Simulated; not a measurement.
# Pulling a contact apart: one O atom, between Cu electrodes

Runs of one O atom, between Cu electrodes, by PBE; each point is a run of its own. Both spins are treated alike.

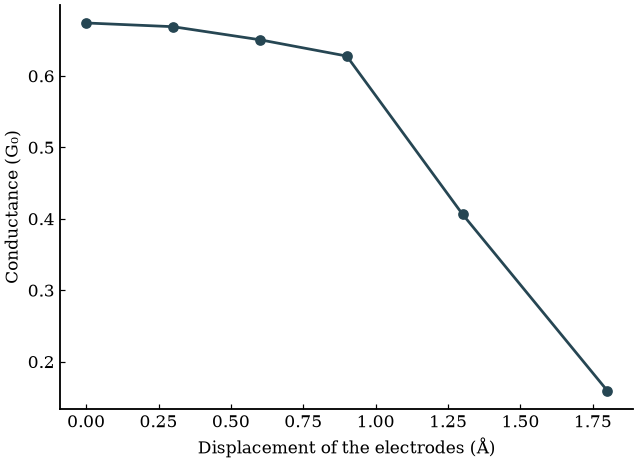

The conductance goes from 0.67 G₀ at 0.0 Å to 0.16 at 1.8 Å. Single conductances are uncertain: the largest of the program's own error estimates, for the mesh of k-points, reaches 56 %, and others add to it. Displacements count from the starting structure.

| Displacement of the electrodes (Å) | Conductance (G₀) |
| --- | --- |
| 0 | 0.67 |
| 0.3 | 0.67 |
| 0.6 | 0.65 |
| 0.9 | 0.63 |
| 1.3 | 0.41 |
| 1.8 | 0.16 |

Values given without a source come from calculations.

Measured cost of this study's runs, whether or not they are used above (SCF and transmission, PBE, Cu62O, 63 atoms, k-mesh 4×4×1, cutoff 420 eV): 6 runs, 27 to 30 s each, on 1 × NVIDIA GB200 with 16 threads of Arm Neoverse V2, shared host.
